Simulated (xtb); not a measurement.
## Frequency calculation, with input and output: CH₆FGeN

System: CH₆FGeN.
Method: GFN2-xTB (xtb 6.7.1 later snapshot).

The geometry was optimised with GFN2-xTB.

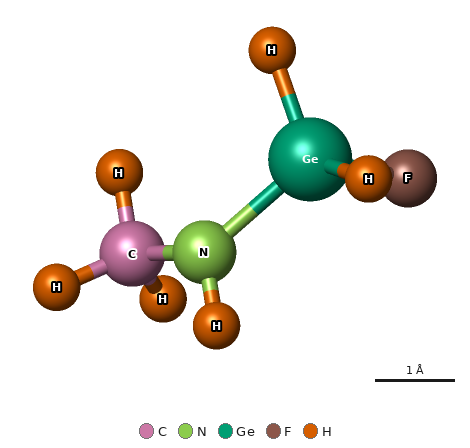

Figure 1. The structure (ball-and-stick view, seen at a tilt). Sticks mark near contacts.

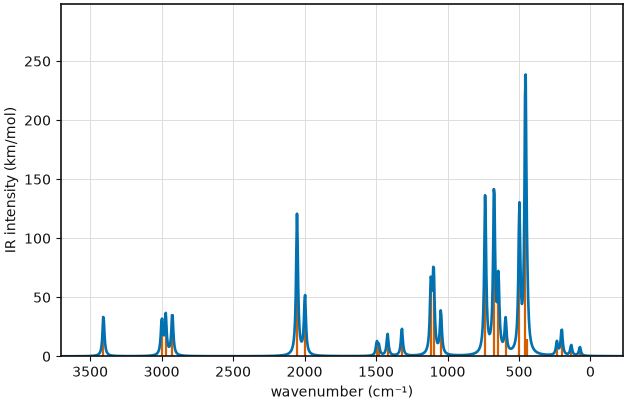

Figure 2. Harmonic infrared spectrum, unscaled: sticks (degenerate modes added up, dark ones marked on the axis) with a Lorentzian envelope of 16 cm⁻¹ full width, scaled to the tallest stick. 24 modes from 74 to 3407 cm⁻¹, none imaginary. The strongest line is at 455 cm⁻¹ (239 km/mol).

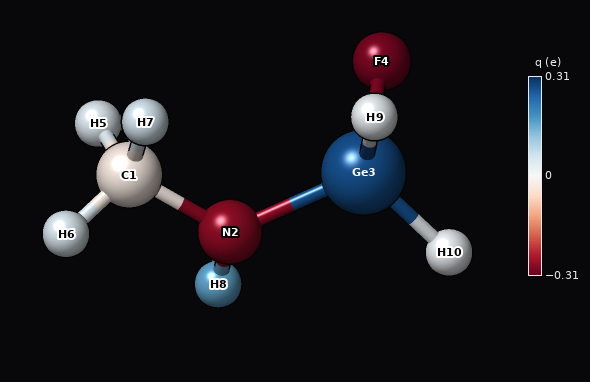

Figure 3. Mulliken charges, as the colour of each atom (ball-and-stick view, seen at a tilt; atoms are numbered from 1 in the order of the input). By element: C −0.02, N −0.28, Ge +0.27, F −0.29 and H +0.02 to +0.16 e.

The input and output of the run follow.

**The input (struc.xyz)**
```
10
CH6FGeN
C      0.11582600     1.06003100    -0.95508100
N     -0.60059900     0.34021500     0.08686100
Ge     0.12319100    -0.98518200     1.05004900
F      0.47585800    -2.39840800     0.04446400
H      0.07220700     0.55624200    -1.92571000
H     -0.29573300     2.06557400    -1.06221100
H      1.16259200     1.14192700    -0.66285400
H     -1.58600300     0.27092800    -0.12602000
H      1.48682000    -0.59743800     1.51917400
H     -0.87115900    -1.50509000     2.03442900
```

**File .CHRG**
```
0
```

**File .UHF**
```
0
```

Command:
```bash
xtb struc.xyz --hess --raman --ptb > out.txt
```

**Output**
```
* xtb version 6.7.1
   ID    Z sym.   atoms
    1    6 C      1
    2    7 N      2
    3   32 Ge     3
    4    9 F      4
    5    1 H      5-10

           -------------------------------------------------
          |                Calculation Setup                |
           -------------------------------------------------

          program call               : xtb struc.xyz --hess --raman --ptb
          coordinate file            : struc.xyz
          omp threads                :                     1

           -------------------------------------------------
          |                 G F N 2 - x T B                 |
           -------------------------------------------------

      * Hamiltonian:
        H0-scaling (s, p, d)           1.850000    2.230000    2.230000
        zeta-weighting                 0.500000
      * Dispersion:
        s8                             2.700000
        a1                             0.520000
        a2                             5.000000
        s9                             5.000000
      * Repulsion:
        kExp                           1.500000    1.000000
        rExp                           1.000000
      * Coulomb:
        alpha                          2.000000
        third order                    shell-resolved
        anisotropic                    true
        a3                             3.000000
        a5                             4.000000
        cn-shift                       1.200000
        cn-exp                         4.000000
        max-rad                        5.000000

          ...................................................
          :                      SETUP                      :
          :.................................................:
          :  # basis functions                  28          :
          :  # atomic orbitals                  27          :
          :  # shells                           15          :
          :  # electrons                        26          :
          :  max. iterations                   250          :
          :  Hamiltonian                  GFN2-xTB          :
          :  restarted?                      false          :
          :  GBSA solvation                  false          :
          :  PC potential                    false          :
          :  electronic temp.          300.0000000     K    :
          :  accuracy                    1.0000000          :
          :  -> integral cutoff          0.2500000E+02      :
          :  -> integral neglect         0.1000000E-07      :
          :  -> SCF convergence          0.1000000E-05 Eh   :
          :  -> wf. convergence          0.1000000E-03 e    :
          :  Broyden damping             0.4000000          :
          :  net charge                          0          :
          :  unpaired electrons                  0          :
          ...................................................

 iter      E             dE          RMSdq      gap      omega  full diag
   1    -14.6306682 -0.146307E+02  0.599E+00    4.32       0.0  T
   2    -14.6645048 -0.338366E-01  0.830E+00    9.38       1.0  T
   3    -14.9028099 -0.238305E+00  0.419E+00    7.65       1.0  T
   4    -14.9108667 -0.805686E-02  0.169E+00    7.14       1.0  T
   5    -14.9237909 -0.129242E-01  0.504E-01    6.56       1.0  T
   6    -14.9240330 -0.242106E-03  0.257E-01    6.64       1.0  T
   7    -14.9241607 -0.127722E-03  0.453E-02    6.73       1.0  T
   8    -14.9241656 -0.485911E-05  0.187E-02    6.72       1.7  T
   9    -14.9241662 -0.571259E-06  0.634E-03    6.72       5.0  T
  10    -14.9241662 -0.444538E-07  0.123E-03    6.72      25.7  T
  11    -14.9241662 -0.992996E-09  0.323E-04    6.72      97.9  T
  12    -14.9241662 -0.695497E-10  0.744E-05    6.72     424.8  T

   *** convergence criteria satisfied after 12 iterations ***

         #    Occupation            Energy/Eh            Energy/eV
      -------------------------------------------------------------
         1        2.0000           -0.7766785             -21.1345
       ...           ...                  ...                  ...
         7        2.0000           -0.4994114             -13.5897
         8        2.0000           -0.4804569             -13.0739
         9        2.0000           -0.4786589             -13.0250
        10        2.0000           -0.4730979             -12.8736
        11        2.0000           -0.4479760             -12.1900
        12        2.0000           -0.4448016             -12.1037
        13        2.0000           -0.3833671             -10.4319 (HOMO)
        14                         -0.1365654              -3.7161 (LUMO)
        15                         -0.1124527              -3.0600
        16                         -0.0743321              -2.0227
        17                         -0.0556287              -1.5137
        18                          0.0265418               0.7222
       ...                                ...                  ...
        27                          1.0878095              29.6008
      -------------------------------------------------------------
                  HL-Gap            0.2468017 Eh            6.7158 eV
             Fermi-level           -0.2599662 Eh           -7.0740 eV

 SCC (total)                   0 d,  0 h,  0 min,  0.003 sec
 SCC setup                      ...        0 min,  0.000 sec (  2.033%)
 Dispersion                     ...        0 min,  0.000 sec (  0.874%)
 classical contributions        ...        0 min,  0.000 sec (  0.180%)
 integral evaluation            ...        0 min,  0.000 sec ( 13.084%)
 iterations                     ...        0 min,  0.002 sec ( 58.782%)
 molecular gradient             ...        0 min,  0.001 sec ( 23.563%)
 printout                       ...        0 min,  0.000 sec (  1.222%)

         :::::::::::::::::::::::::::::::::::::::::::::::::::::
         ::                     SUMMARY                     ::
         :::::::::::::::::::::::::::::::::::::::::::::::::::::
         :: total energy             -14.820046490704 Eh    ::
         :: gradient norm              0.000039243784 Eh/a0 ::
         :: HOMO-LUMO gap              6.715815494114 eV    ::
         ::.................................................::
         :: SCC energy               -14.924163153896 Eh    ::
         :: -> isotropic ES            0.018318492743 Eh    ::
         :: -> anisotropic ES          0.002668181543 Eh    ::
         :: -> anisotropic XC          0.005245786079 Eh    ::
         :: -> dispersion             -0.004562233417 Eh    ::
         :: repulsion energy           0.104116663193 Eh    ::
         :: add. restraining           0.000000000000 Eh    ::
         :: total charge              -0.000000000000 e     ::
         :::::::::::::::::::::::::::::::::::::::::::::::::::::

           -------------------------------------------------
          |                Numerical Hessian                |
           -------------------------------------------------
step length          :   0.00500
SCC accuracy         :   0.30000
Hessian scale factor :   1.00000
frozen atoms in %    :   0.00000    0
RMS gradient         :   0.00004
estimated CPU  time      0.00 min
Hessian matrix computed using GFN2-xTB.

           -------------------------------------------------
          |                      P T B                      |
           -------------------------------------------------

                              @@@ @

Calculating vibrational intensities using PTB ...
estimated CPU  time      0.02 min
... done.

writing file <hessian>, containing the non-mass-weighted Hessian matrix in atomic units (Eₕ/Bohr²).

 projected vibrational frequencies (cm⁻¹)
eigval :       -0.00    -0.00    -0.00     0.00     0.00     0.00
eigval :       74.01   134.80   201.35   234.77   441.47   454.51
eigval :      497.01   593.73   643.92   674.00   736.35  1046.38
eigval :     1097.35  1116.13  1319.33  1419.35  1481.00  1494.76
eigval :     1997.24  2052.54  2924.83  2971.86  2998.74  3406.61
           -------------------------------------------------
          |                Property Printout                |
           -------------------------------------------------

    * Orbital Energies and Occupations

         #    Occupation            Energy/Eh            Energy/eV
      -------------------------------------------------------------
         1        2.0000           -0.7766783             -21.1345
         2        2.0000           -0.6492472             -17.6669
         3        2.0000           -0.6287439             -17.1090
         4        2.0000           -0.5786911             -15.7470
         5        2.0000           -0.5320006             -14.4765
         6        2.0000           -0.5081469             -13.8274
         7        2.0000           -0.4994115             -13.5897
         8        2.0000           -0.4804567             -13.0739
         9        2.0000           -0.4786588             -13.0250
        10        2.0000           -0.4730978             -12.8736
        11        2.0000           -0.4479761             -12.1901
        12        2.0000           -0.4448016             -12.1037
        13        2.0000           -0.3833673             -10.4320 (HOMO)
        14                         -0.1365660              -3.7162 (LUMO)
        15                         -0.1124533              -3.0600
        16                         -0.0743325              -2.0227
        17                         -0.0556293              -1.5137
        18                          0.0265411               0.7222
        19                          0.0723212               1.9680
        20                          0.1195376               3.2528
        21                          0.1434746               3.9041
        22                          0.1913756               5.2076
        23                          0.2115207               5.7558
        24                          0.2594938               7.0612
       ...                                ...                  ...
        27                          1.0878090              29.6008
      -------------------------------------------------------------
                  HL-Gap            0.2468013 Eh            6.7158 eV
             Fermi-level           -0.2599667 Eh           -7.0741 eV

     #   Z          covCN         q      C6AA      α(0)
     1   6          3.714    -0.024    21.139     6.569
     2   7          2.601    -0.276    27.132     7.736
     3  32          3.462     0.270   169.844    23.584
     4   9          0.714    -0.291    12.228     4.129
     5   1          0.924     0.036     2.503     2.474
     6   1          0.924     0.041     2.441     2.444
     7   1          0.925     0.049     2.333     2.389
     8   1          0.861     0.161     1.327     1.804
     9   1          0.939     0.018     2.755     2.595
    10   1          0.939     0.015     2.801     2.617

 Mol. C6AA /au·bohr⁶  :       1238.263843
 Mol. C8AA /au·bohr⁸  :      47871.658630
 Mol. α(0) /au        :         56.340732

Wiberg/Mayer (AO) data.
largest (>0.10) Wiberg bond orders for each atom

 ---------------------------------------------------------------------------
     #   Z sym  total        # sym  WBO       # sym  WBO       # sym  WBO
 ---------------------------------------------------------------------------
     1   6      3.980 --     2      1.015     6      0.982     7      0.981
                             5      0.980
     2   7      3.272 --     3      1.116     1      1.015     8      0.941
     3  32      3.840 --     2      1.116     4      1.058    10      0.807
                             9      0.807
     4   9      1.196 --     3      1.058
     5   1      0.999 --     1      0.980
     6   1      0.998 --     1      0.982
     7   1      0.998 --     1      0.981
     8   1      0.974 --     2      0.941
     9   1      1.000 --     3      0.807
    10   1      1.000 --     3      0.807
 ---------------------------------------------------------------------------

Topologies differ in total number of bonds
Writing topology from bond orders to xtbtopo.mol

molecular dipole:
                 x           y           z       tot (Debye)
 q only:       -0.258       0.909       0.311
   full:       -0.365       0.941       0.186       2.608
molecular quadrupole (traceless):
                xx          xy          yy          xz          yz          zz
 q only:        2.355       1.761      -5.869       0.334      -2.496       3.514
  q+dip:        4.123       2.271      -7.297       0.916      -2.452       3.174
   full:        3.757       2.324      -7.511       0.895      -3.201       3.754

           -------------------------------------------------
          |               Frequency Printout                |
           -------------------------------------------------
 projected vibrational frequencies (cm⁻¹)
eigval :       -0.00    -0.00    -0.00     0.00     0.00     0.00
eigval :       74.01   134.80   201.35   234.77   441.47   454.51
eigval :      497.01   593.73   643.92   674.00   736.35  1046.38
eigval :     1097.35  1116.13  1319.33  1419.35  1481.00  1494.76
eigval :     1997.24  2052.54  2924.83  2971.86  2998.74  3406.61
 reduced masses (amu)
    1:      6.91    2:      9.15    3:      8.71    4:      8.65    5:      5.58    6:      3.72
    7:      3.91    8:      1.20    9:      3.33   10:      2.78   11:      2.75   12:      1.94
   13:      1.65   14:      1.13   15:      2.06   16:      1.05   17:      1.03   18:      1.18
   19:      2.09   20:      1.97   21:      1.33   22:      1.15   23:      1.05   24:      1.05
   25:      1.01   26:      1.03   27:      1.08   28:      1.06   29:      1.07   30:      1.07
 IR intensities (km·mol⁻¹)
    1:      0.81    2:      0.88    3:      0.07    4:      0.10    5:      1.20    6:      0.40
    7:      7.60    8:      8.96    9:     22.70   10:     11.28   11:     15.04   12:    238.68
   13:    121.59   14:     28.69   15:     61.47   16:    142.64   17:    134.75   18:     36.87
   19:     69.91   20:     58.80   21:     23.12   22:     18.50   23:      8.00   24:     10.53
   25:     50.76   26:    120.22   27:     35.92   28:     34.12   29:     29.69   30:     34.33
 Raman intensities (Ä⁴*amu⁻¹)
    1:      0.11    2:      0.03    3:      0.05    4:      0.02    5:      0.05    6:      0.11
    7:      0.40    8:      0.43    9:      0.93   10:      0.28   11:      7.98   12:      4.00
Molecule has no symmetry elements
It seems to be the C1 point group
   13:      5.77   14:      9.88   15:     11.11   16:      6.28   17:     14.35   18:      1.10
   19:      1.21   20:      3.31   21:      1.51   22:      3.66   23:      6.66   24:      5.73
   25:    202.09   26:     85.63   27:     63.13   28:     89.83   29:     55.26   30:     80.63
 output can be read by thermo (or use thermo option).
 writing <g98.out> molden fake output.
 recommended (thermochemical) frequency scaling factor: 1.0
           -------------------------------------------------
          |             Thermodynamic Functions             |
           -------------------------------------------------

c1  symmetry found (for desy threshold:  0.10E+00) used in thermo

          ...................................................
          :                      SETUP                      :
          :.................................................:
          :  # frequencies                          24      :
          :  # imaginary freq.                       0      :
          :  linear?                             false      :
          :  only rotor calc.                    false      :
          :  symmetry                               c1      :
          :  rotational number                       1      :
          :  scaling factor                  1.0000000      :
          :  rotor cutoff                   50.0000000 cm⁻¹ :
          :  imag. cutoff                  -20.0000000 cm⁻¹ :
          :.................................................:

    mode    ω/cm⁻¹     T·S(HO)/kcal·mol⁻¹    T·S(FR)/kcal·mol⁻¹   T·S(vib)
   ------------------------------------------------------------------------
       1     74.01    -1.20562 ( 82.76%)    -0.93988 ( 17.24%)    -1.15981
       2    134.80    -0.85758 ( 98.14%)    -0.76248 (  1.86%)    -0.85582
       3    201.35    -0.63231 ( 99.62%)    -0.64371 (  0.38%)    -0.63235
       4    234.77    -0.54923 ( 99.79%)    -0.59823 (  0.21%)    -0.54933
   ------------------------------------------------------------------------

   temp. (K)  partition function   enthalpy   heat capacity  entropy
                                   cal/mol     cal/K/mol   cal/K/mol   J/K/mol
 298.15  VIB   28.2                 2454.364     16.229     14.707
         ROT  0.104E+06              888.727      2.981     25.941
         INT  0.294E+07             3343.091     19.210     40.648
         TR   0.421E+26             1481.212      4.968     40.352
         TOT                        4824.3038    24.1778    80.9999   338.9035

       T/K    H(0)-H(T)+PV         H(T)/Eh          T*S/Eh         G(T)/Eh
   ------------------------------------------------------------------------
    298.15    0.768802E-02    0.760605E-01    0.384857E-01    0.375749E-01
   ------------------------------------------------------------------------

         :::::::::::::::::::::::::::::::::::::::::::::::::::::
         ::                  THERMODYNAMIC                  ::
         :::::::::::::::::::::::::::::::::::::::::::::::::::::
         :: total free energy         -14.782471623971 Eh   ::
         ::.................................................::
         :: total energy              -14.820046490723 Eh   ::
         :: zero point energy           0.068372504607 Eh   ::
         :: G(RRHO) w/o ZPVE           -0.030797637855 Eh   ::
         :: G(RRHO) contrib.            0.037574866752 Eh   ::
         :::::::::::::::::::::::::::::::::::::::::::::::::::::

           -------------------------------------------------
          | TOTAL ENERGY              -14.820046490723 Eh   |
          | TOTAL ENTHALPY            -14.743985968725 Eh   |
          | TOTAL FREE ENERGY         -14.782471623971 Eh   |
          | GRADIENT NORM               0.000039237356 Eh/α |
          | HOMO-LUMO GAP               6.715804690020 eV   |
           -------------------------------------------------

------------------------------------------------------------------------
------------------------------------------------------------------------
 total:
 *  cpu-time:     0 d,  0 h,  0 min,  1.484 sec
 * ratio c/w:     1.000 speedup
 SCF:
 *  cpu-time:     0 d,  0 h,  0 min,  0.003 sec
 * ratio c/w:     1.000 speedup
 analytical hessian:
 *  cpu-time:     0 d,  0 h,  0 min,  1.475 sec
 * ratio c/w:     1.000 speedup
```

**Standard error**
```
normal termination of xtb
```

**Results in brief**

| quantity | value |
| --- | --- |
| outcome | converged |
| electrons treated | 26 |
| total energy | −14.820046 hartree |
| dispersion energy | −0.004562 hartree |
| basis functions | 28 |
| HOMO | −10.43 eV |
| LUMO | −3.72 eV |
| zero-point energy | 0.068373 hartree |
| dipole moment | 2.61 D |
| wavenumbers, lowest and highest | 74 and 3407 cm⁻¹ |
| hardware | 1 thread of Arm Neoverse V2, 24 GiB of memory available, shared host |
| wall time | 1.5 s |
| peak memory | 0.073 GiB |
